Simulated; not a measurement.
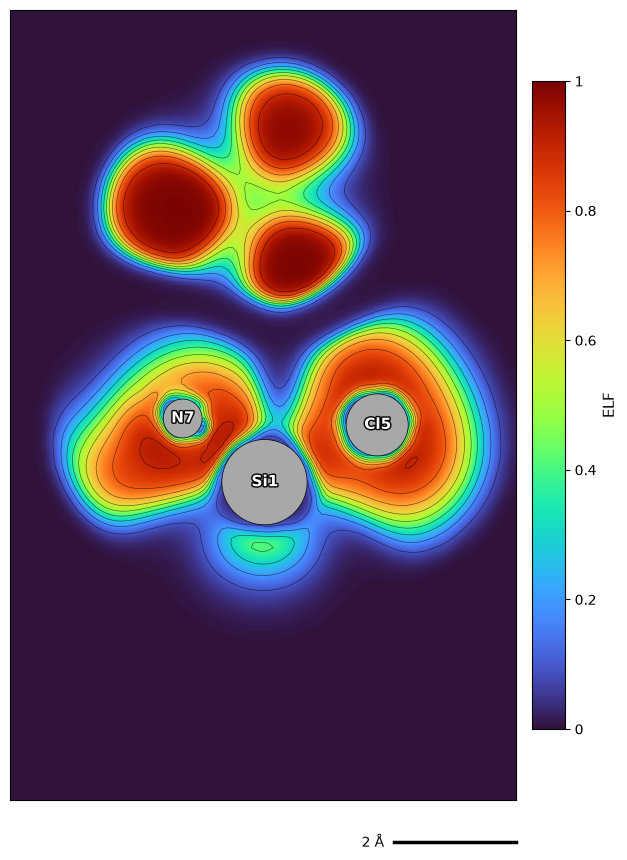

ClH₄NSi···CH₄. ELF on the plane of atoms Cl5, Si1 and N7. Grey discs cover the atomic cores.

The product side of a reaction path; geometry: PBE0-D4/def2-TZVP.

Level of theory: RKS PBE0-D4/def2-TZVPP.

```xyz
12

Si   -1.4605    1.3492   -0.9976
C     1.2376   -1.7597    1.0514
H    -1.5538    1.1319   -2.4564
H    -2.1343    2.5847   -0.5456
Cl   -2.5097   -0.2155   -0.1310
H     0.2187   -1.3805    0.9808
N     0.1822    1.4435   -0.5681
H     1.3041   -2.4781    1.8681
H     1.9262   -0.9360    1.2426
H     1.5088   -2.2520    0.1173
H     0.8345    0.7577   -0.9149
H     0.4462    1.7545    0.3533
```

**Read the bonding off the picture.**

- The section cuts through Si, Cl and N sites.
- Si–N (1.70 Å): the ELF peaks at about 0.90 between the atoms: a polar covalent bond.
- Si–Cl (2.07 Å): the ELF peaks at about 0.85 between the atoms: a shared but strongly polarised pair.
- The ELF also peaks beside Cl5 and N7, away from the bonds: lone-pair regions.

Timing: the PBE0-D4/def2-TZVPP run behind this (12 atoms in its input) took 2.5 s (wall time) on 4 threads of Arm Neoverse V2. Launch command: `dft run in.yaml --threads 4 --pin off --events-out ev --progress --plain --max-ram 9574MiB`. The host was shared, so the time is rough. The program was a development build.
